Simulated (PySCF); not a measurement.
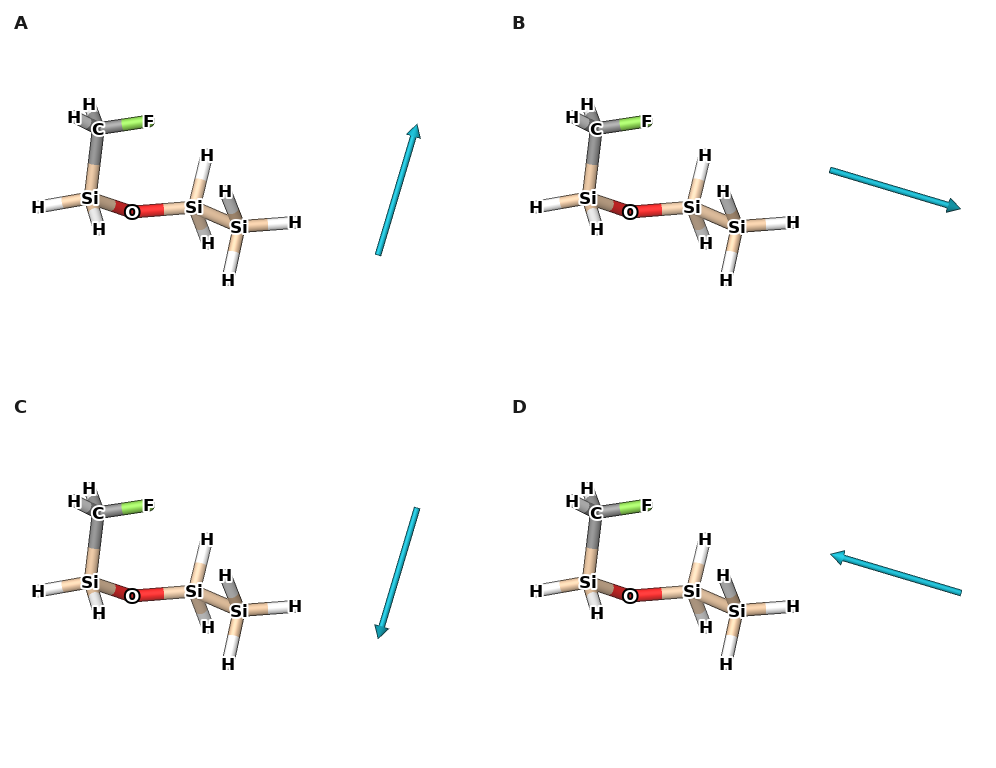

The same molecule four times, each with an arrow. Computed geometry: PBE0-D3(BJ)/def2-SVP optimisation. No frequency run is at hand to confirm it as a minimum. Properties computed with LC-wPBE/pcSseg-1, gas phase (PySCF 2.14.0).

Which arrow points along the dipole moment, from the negative to the positive end?

D. The dipole moment is 1.68 D.

Cost: the LC-wPBE/pcSseg-1 NMR shielding run behind this (15 atoms in its input) took 30 s (wall time) on one thread (processor not recorded).
